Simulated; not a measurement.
## Si3H8O: molecular dynamics (part 1 of 3)

- system: Si3H8O
- method: RKS PBE/6-31G*

One setting was made poor on purpose. It belongs to a series of runs on one base structure; here: dynamics from the last frame of an earlier run. Figures and captions count atoms from 1; the log counts them from 0 in places.

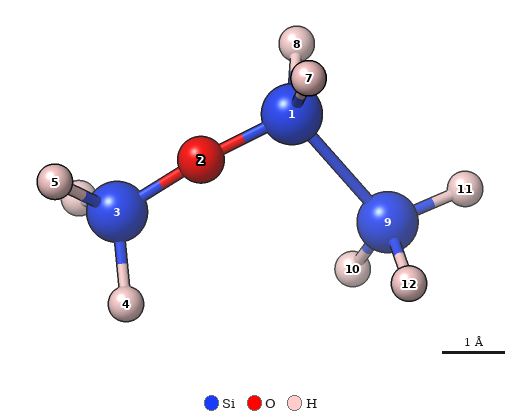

Fig. 1: The starting structure (ball-and-stick view, seen at a tilt; atoms are numbered from 1 in the order of the input). Bond lengths as drawn: H–Si 1.47 to 1.58 Å, O–Si 1.66 Å and Si–Si 2.46 Å.

Results in brief:

| quantity | value |
| --- | --- |
| outcome | finished |
| mean temperature over the second half | 13646 K |
| trajectory | 40 steps, 160 fs |
| ensemble | nve |
| temperature in the input | 300.0 K |
| time step | 4.0 fs |
| potential energy (last step) | −25789.2272 eV |
| mean-field energy (last step) | −25789.2272 eV |
| largest force (length of the vector) (last step) | 3.424 eV/Å |
| hardware | 1 thread of Intel Xeon @ 2.50GHz (Skylake/Cascade Lake), 32 GiB of memory available, shared host |
| wall time | 2.5 min |
| peak memory | 0.19 GiB |

Remarks:

A deliberately poor setting: time step. So short a trajectory is not equilibrated. The integration failed: the conserved energy drifts or the temperature runs away, so the later frames and the averages aren't results; the time step is too long for this system.

Input file:
```yaml
crystal:
  periodic: [false, false, false]
  atoms:
    - { symbol: Si, position_ang: [-0.038477, 0.020978, -0.013027] }
    - { symbol: O, position_ang: [-0.319243, -0.202046, 1.609289] }
    - { symbol: Si, position_ang: [-1.165754, -0.398068, 3.026634] }
    - { symbol: H, position_ang: [-1.522649, -1.834995, 3.332234] }
    - { symbol: H, position_ang: [-0.173553, 0.093877, 4.059509] }
    - { symbol: H, position_ang: [-2.507363, 0.404797, 3.236542] }
    - { symbol: H, position_ang: [1.48599, 0.073382, -0.127356] }
    - { symbol: H, position_ang: [-0.571955, 1.300246, -0.614403] }
    - { symbol: Si, position_ang: [-1.134344, -1.869001, -1.149271] }
    - { symbol: H, position_ang: [-2.506597, -2.057656, -0.650672] }
    - { symbol: H, position_ang: [-1.303797, -1.647777, -2.59387] }
    - { symbol: H, position_ang: [-0.415274, -3.184164, -0.967071] }
basis:
  gaussian: { orbitals: "6-31G*" }
hamiltonian:
  xc: pbe
md:
  timestep: 4.0
  n_steps: 40
  ensemble: nve
  temperature: 300.0
  initial_velocities: maxwell_boltzmann
  seed: 756471
```

Command:
```bash
dft run input.yaml --threads 1 --pin off --max-ram 2048MiB --backend cpu --events-out ev --progress --plain --runs-dir out
```

The program's output:
```
Engine: dft, x86_64-unknown-linux-gnu
Functional definition: PBE
  parameter kappa = 0.804
  parameter beta = 0.06672455060314922
  exchange = pbe_x(kappa = kappa, mu = beta*pi^2/3)
  correlation = pbe_c(beta = beta)
1113 factors; their error is unknown
mean field evaluation 1: about -25789.2214 eV, gradient 5.5e1 eV
mean field evaluation 2: about -25752.3712 eV, gradient 1.4e2 eV
mean field evaluation 4: about -25794.8528 eV, gradient 5.2e0 eV
mean field evaluation 8: about -25794.9628 eV, gradient 6.9e-2 eV
mean field evaluation 16: about -25794.8546 eV, gradient 1.4e-5 eV
mean field -25794.85459251 eV, -947.9434218944 hartree, gradient 1.4e-5 eV, S^2 0.000000; 0 other end points of the search recorded, 0 dependent functions left out
the calculation of the forces begins
reference -25794.85463980 eV, -947.9434236323 hartree; 29, 29 occupied and 59, 59 virtual orbitals, 1113 factors
md step     0: t =     0.00 fs  T =   300.0 K  F+E_penalty+E_count = -25794.85459251 eV  E_kin = 0.387780 eV  conserved = -25794.46681251 eV  (26 SCF iters)
these checks for a lower state are left out or cut short: starts, cluster_reference, orbital_swaps, neighbouring_geometries, increment
1113 factors; their error is unknown
mean field -25794.53911507 eV, -947.9318283123 hartree, gradient 1.9e-5 eV, S^2 0.000000; 0 other end points of the search recorded, 0 dependent functions left out
[... from here on the field's lines of each further geometry are left out, up to the last ...]
md step     1: t =     4.00 fs  T =   198.7 K  F+E_penalty+E_count = -25794.53911507 eV  E_kin = 0.256852 eV  conserved = -25794.28226323 eV  (26 SCF iters)
md step     2: t =     8.00 fs  T =   307.8 K  F+E_penalty+E_count = -25794.73346472 eV  E_kin = 0.397896 eV  conserved = -25794.33556852 eV  (26 SCF iters)
md step     3: t =    12.00 fs  T =   347.4 K  F+E_penalty+E_count = -25794.47912093 eV  E_kin = 0.449026 eV  conserved = -25794.03009455 eV  (28 SCF iters)
md step     4: t =    16.00 fs  T =   528.2 K  F+E_penalty+E_count = -25794.24394555 eV  E_kin = 0.682763 eV  conserved = -25793.56118275 eV  (30 SCF iters)
md step     5: t =    20.00 fs  T =   395.3 K  F+E_penalty+E_count = -25794.10600712 eV  E_kin = 0.511000 eV  conserved = -25793.59500704 eV  (26 SCF iters)
md step     6: t =    24.00 fs  T =   650.3 K  F+E_penalty+E_count = -25794.70095532 eV  E_kin = 0.840640 eV  conserved = -25793.86031556 eV  (26 SCF iters)
md step     7: t =    28.00 fs  T =  2937.2 K  F+E_penalty+E_count = -25791.89701288 eV  E_kin = 3.796608 eV  conserved = -25788.10040459 eV  (31 SCF iters)
md step     8: t =    32.00 fs  T = 14805.4 K  F+E_penalty+E_count = -25790.41065885 eV  E_kin = 19.137439 eV  conserved = -25771.27322024 eV  (56 SCF iters)
md step     9: t =    36.00 fs  T = 13818.0 K  F+E_penalty+E_count = -25789.51371276 eV  E_kin = 17.861116 eV  conserved = -25771.65259710 eV  (31 SCF iters)
md step    10: t =    40.00 fs  T = 13797.9 K  F+E_penalty+E_count = -25789.57132939 eV  E_kin = 17.835152 eV  conserved = -25771.73617774 eV  (31 SCF iters)
md step    11: t =    44.00 fs  T = 13747.5 K  F+E_penalty+E_count = -25789.53348555 eV  E_kin = 17.770064 eV  conserved = -25771.76342160 eV  (32 SCF iters)
md step    12: t =    48.00 fs  T = 13624.5 K  F+E_penalty+E_count = -25789.29500848 eV  E_kin = 17.611076 eV  conserved = -25771.68393271 eV  (31 SCF iters)
md step    13: t =    52.00 fs  T = 13663.0 K  F+E_penalty+E_count = -25789.44470301 eV  E_kin = 17.660736 eV  conserved = -25771.78396750 eV  (31 SCF iters)
md step    14: t =    56.00 fs  T = 13704.6 K  F+E_penalty+E_count = -25789.48199177 eV  E_kin = 17.714577 eV  conserved = -25771.76741476 eV  (32 SCF iters)
md step    15: t =    60.00 fs  T = 13701.8 K  F+E_penalty+E_count = -25789.39363278 eV  E_kin = 17.710970 eV  conserved = -25771.68266322 eV  (32 SCF iters)
md step    16: t =    64.00 fs  T = 13698.7 K  F+E_penalty+E_count = -25789.48486584 eV  E_kin = 17.706954 eV  conserved = -25771.77791154 eV  (32 SCF iters)
md step    17: t =    68.00 fs  T = 13596.9 K  F+E_penalty+E_count = -25789.30205501 eV  E_kin = 17.575323 eV  conserved = -25771.72673198 eV  (82 SCF iters)
md step    18: t =    72.00 fs  T = 13492.3 K  F+E_penalty+E_count = -25789.13266256 eV  E_kin = 17.440166 eV  conserved = -25771.69249670 eV  (32 SCF iters)
md step    19: t =    76.00 fs  T = 13491.2 K  F+E_penalty+E_count = -25789.20514252 eV  E_kin = 17.438697 eV  conserved = -25771.76644507 eV  (30 SCF iters)
md step    20: t =    80.00 fs  T = 13451.2 K  F+E_penalty+E_count = -25789.10028099 eV  E_kin = 17.387063 eV  conserved = -25771.71321786 eV  (32 SCF iters)
md step    21: t =    84.00 fs  T = 13465.1 K  F+E_penalty+E_count = -25789.18108636 eV  E_kin = 17.404987 eV  conserved = -25771.77609954 eV  (32 SCF iters)
md step    22: t =    88.00 fs  T = 13502.0 K  F+E_penalty+E_count = -25789.25027121 eV  E_kin = 17.452735 eV  conserved = -25771.79753667 eV  (32 SCF iters)
md step    23: t =    92.00 fs  T = 13533.6 K  F+E_penalty+E_count = -25789.25750941 eV  E_kin = 17.493577 eV  conserved = -25771.76393270 eV  (31 SCF iters)
md step    24: t =    96.00 fs  T = 13577.2 K  F+E_penalty+E_count = -25789.35250717 eV  E_kin = 17.549842 eV  conserved = -25771.80266498 eV  (32 SCF iters)
md step    25: t =   100.00 fs  T = 13610.2 K  F+E_penalty+E_count = -25789.34821736 eV  E_kin = 17.592609 eV  conserved = -25771.75560874 eV  (32 SCF iters)
md step    26: t =   104.00 fs  T = 13704.8 K  F+E_penalty+E_count = -25789.47627894 eV  E_kin = 17.714816 eV  conserved = -25771.76146316 eV  (32 SCF iters)
md step    27: t =   108.00 fs  T = 13746.3 K  F+E_penalty+E_count = -25789.54616216 eV  E_kin = 17.768520 eV  conserved = -25771.77764172 eV  (31 SCF iters)
md step    28: t =   112.00 fs  T = 13683.6 K  F+E_penalty+E_count = -25789.42355738 eV  E_kin = 17.687391 eV  conserved = -25771.73616674 eV  (32 SCF iters)
md step    29: t =   116.00 fs  T = 13648.7 K  F+E_penalty+E_count = -25789.43062150 eV  E_kin = 17.642327 eV  conserved = -25771.78829477 eV  (32 SCF iters)
md step    30: t =   120.00 fs  T = 13640.4 K  F+E_penalty+E_count = -25789.41736459 eV  E_kin = 17.631616 eV  conserved = -25771.78574875 eV  (32 SCF iters)
md step    31: t =   124.00 fs  T = 13676.4 K  F+E_penalty+E_count = -25789.47535425 eV  E_kin = 17.678055 eV  conserved = -25771.79729880 eV  (32 SCF iters)
md step    32: t =   128.00 fs  T = 13695.1 K  F+E_penalty+E_count = -25789.54928954 eV  E_kin = 17.702244 eV  conserved = -25771.84704566 eV  (31 SCF iters)
md step    33: t =   132.00 fs  T = 13678.8 K  F+E_penalty+E_count = -25789.50971495 eV  E_kin = 17.681153 eV  conserved = -25771.82856208 eV  (31 SCF iters)
md step    34: t =   136.00 fs  T = 13676.2 K  F+E_penalty+E_count = -25789.46777169 eV  E_kin = 17.677821 eV  conserved = -25771.78995073 eV  (32 SCF iters)
md step    35: t =   140.00 fs  T = 13707.8 K  F+E_penalty+E_count = -25789.43207412 eV  E_kin = 17.718660 eV  conserved = -25771.71341428 eV  (31 SCF iters)
md step    36: t =   144.00 fs  T = 13772.8 K  F+E_penalty+E_count = -25789.51169797 eV  E_kin = 17.802691 eV  conserved = -25771.70900658 eV  (32 SCF iters)
md step    37: t =   148.00 fs  T = 13744.0 K  F+E_penalty+E_count = -25789.40652769 eV  E_kin = 17.765489 eV  conserved = -25771.64103858 eV  (33 SCF iters)
md step    38: t =   152.00 fs  T = 13690.5 K  F+E_penalty+E_count = -25789.24218754 eV  E_kin = 17.696301 eV  conserved = -25771.54588684 eV  (32 SCF iters)
md step    39: t =   156.00 fs  T = 13687.4 K  F+E_penalty+E_count = -25789.24897203 eV  E_kin = 17.692351 eV  conserved = -25771.55662126 eV  (31 SCF iters)
the calculation of the forces begins
reference -25789.22715692 eV, -947.7366174510 hartree; 29, 29 occupied and 59, 59 virtual orbitals, 1113 factors
1113 factors; their error is unknown
mean field evaluation 352: about -25789.2269 eV, gradient 1.6e-1 eV
mean field -25789.22709711 eV, -947.7366152526 hartree, gradient 2.5e-5 eV, S^2 0.000000; 2 other end points of the search recorded, 0 dependent functions left out
the calculation of the forces begins
reference -25789.22715692 eV, -947.7366174510 hartree; 29, 29 occupied and 59, 59 virtual orbitals, 1113 factors
md step    40: t =   160.00 fs  T = 13664.9 K  F+E_penalty+E_count = -25789.22709711 eV  E_kin = 17.663305 eV  conserved = -25771.56379180 eV  (75 SCF iters)
```

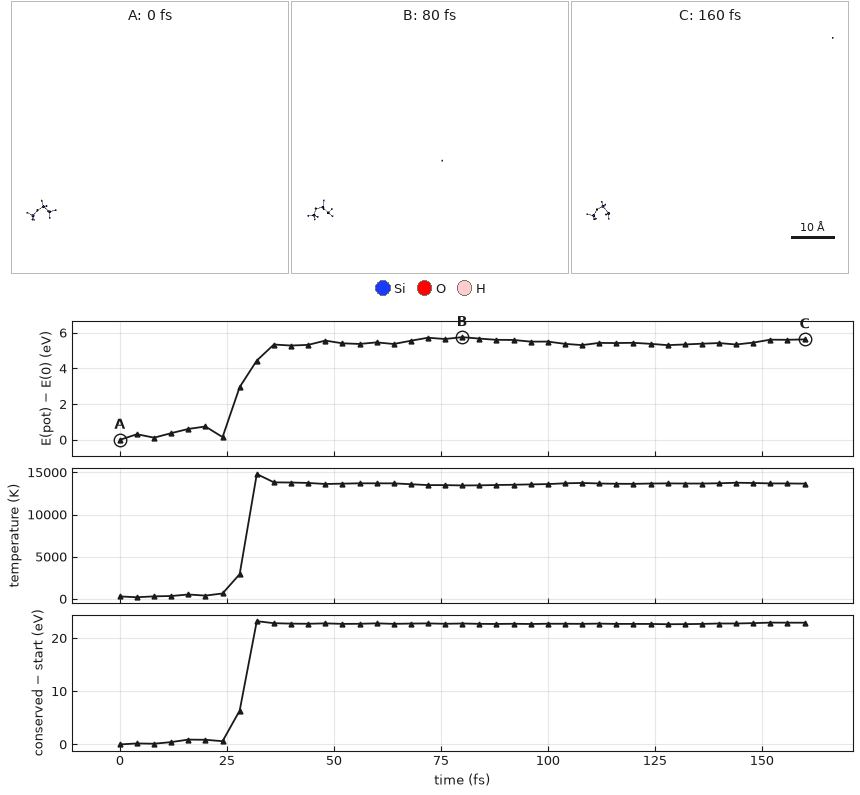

Fig. 2: Frames of the molecular dynamics (ball-and-stick, seen at a tilt) above the curves, on which the letters mark them. The trajectory kept here has 41 frames over 160 fs. The temperature starts at 300 K, ranges from 199 to 14805 K and averages 13646 K over the second half. The potential energy ends 5.627 eV above its first value. The conserved quantity stays within 23 eV. After an unweighted best fit of the last frame on the first, the root-mean-square displacement is 20.78 Å, and H11 has moved furthest (68.72 Å).

```
Total energy: -25789.22715692 eV, -947.7366174510 hartree
Atom 0 at    -0.011341    -0.432927     0.386995 Å, force    -2.808511    -1.078597     1.634044 eV/Å
Atom 1 at    -0.424154     0.350534     1.834598 Å, force     0.484659    -0.587832    -0.381332 eV/Å
Atom 2 at    -1.022114    -0.163043     3.291667 Å, force    -0.763682    -0.183603     1.318268 eV/Å
Atom 3 at    -1.048888    -1.761150     3.528519 Å, force     0.050701     1.471164    -0.363489 eV/Å
Atom 4 at    -0.228541     0.509541     4.421407 Å, force    -0.155193    -0.427094    -0.424712 eV/Å
Atom 5 at    -2.438830     0.450973     3.397755 Å, force     0.545020    -0.580170     0.009788 eV/Å
Atom 6 at     1.349551    -0.451211     0.215740 Å, force     2.960456    -0.200845    -0.340339 eV/Å
Atom 7 at    -0.591476     0.474591    -0.543644 Å, force    -0.645396     0.596028    -1.389846 eV/Å
Atom 8 at    -0.947556    -2.753387     0.404678 Å, force     0.345801     1.298282     0.059998 eV/Å
Atom 9 at    -2.389477    -2.629833     0.862290 Å, force     0.130676    -0.253104    -0.048525 eV/Å
Atom 10 at   -10.306299    22.180073   -72.935539 Å, force    -0.000002     0.000003     0.000011 eV/Å
Atom 11 at    -0.158594    -3.656525     1.326144 Å, force    -0.144529    -0.054232    -0.073866 eV/Å
Dipole moment:     0.734688    -1.810649     4.959108 e Å
```

Trajectory as extended XYZ (Å, eV, eV/Å), 37 of the 41 frames kept, from step=0 to step=40:
```
12
Properties=species:S:1:pos:R:3:forces:R:3 step=0 time_fs=0.0 energy=-25794.85459 temperature=300.0
Si   -0.0385    0.0210   -0.0130    0.1208  -0.9088  -0.5220
O    -0.3192   -0.2020    1.6093   -0.5453   0.2134   0.1048
Si   -1.1658   -0.3981    3.0266   -0.2683   0.5368   0.8202
H    -1.5226   -1.8350    3.3322    0.1183   0.1219  -0.2600
H    -0.1736    0.0939    4.0595   -0.3215  -0.1346  -0.0063
H    -2.5074    0.4048    3.2365    0.9404  -0.4234  -0.4861
H     1.4860    0.0734   -0.1274   -0.4925  -0.0833  -0.1547
H    -0.5720    1.3002   -0.6144   -0.0577  -0.0308   0.2524
Si   -1.1343   -1.8690   -1.1493    0.9170   0.3897   0.4432
H    -2.5066   -2.0577   -0.6507   -0.4940   0.0143   0.3764
H    -1.3038   -1.6478   -2.5939    0.0778   0.1452  -0.6068
H    -0.4153   -3.1842   -0.9671    0.0049   0.1596   0.0390
12
Properties=species:S:1:pos:R:3:forces:R:3 step=1 time_fs=4.0 energy=-25794.53911 temperature=198.7
Si   -0.0541    0.0234   -0.0135    1.0276  -2.4670   0.2329
O    -0.2745   -0.2112    1.6234   -0.7915   0.2196   0.2117
Si   -1.1751   -0.3918    3.0257   -0.3210  -0.8333   0.2731
H    -1.5251   -1.8985    3.3926    0.2725   1.1505  -0.5571
H    -0.2749    0.1301    4.0479    0.4456   0.1136   0.6519
H    -2.4426    0.4393    3.2167    0.2260  -0.2559  -0.5335
H     1.4835    0.0251   -0.1335   -0.6952   0.0123  -0.2162
H    -0.5744    1.2110   -0.6071   -0.6337   1.4170  -0.3330
Si   -1.1319   -1.8682   -1.1490   -0.2379   0.3930  -1.5561
H    -2.5669   -2.1066   -0.6412    0.5791   0.1403  -0.0548
H    -1.3348   -1.5924   -2.7837    0.3350  -0.2767   1.8842
H    -0.3621   -3.1805   -1.0081   -0.2067   0.3866  -0.0030
12
Properties=species:S:1:pos:R:3:forces:R:3 step=2 time_fs=8.0 energy=-25794.73347 temperature=307.8
Si   -0.0641    0.0123   -0.0127   -1.6415  -0.2097  -0.3830
O    -0.2374   -0.2183    1.6395   -0.7799   0.1645   0.1807
Si   -1.1863   -0.3900    3.0263    2.4776   0.3899   0.2904
H    -1.4858   -1.7858    3.3677   -0.1858  -0.5818  -0.1309
H    -0.3080    0.1837    4.1360   -0.1881  -0.3260  -0.2180
H    -2.3432    0.4346    3.1151   -1.4607   0.7511  -0.3453
H     1.3746   -0.0214   -0.1727    0.9411   0.1244  -0.3755
H    -0.6740    1.3387   -0.6507    0.4668  -0.9040   0.7379
Si   -1.1307   -1.8653   -1.1573   -0.2945   0.8674  -0.7294
H    -2.5386   -2.1340   -0.6402    0.3389   0.0857   0.0137
H    -1.3145   -1.5795   -2.6850    0.1726  -0.1070   0.8612
H    -0.3405   -3.1176   -1.0497    0.1535  -0.2545   0.0982
```
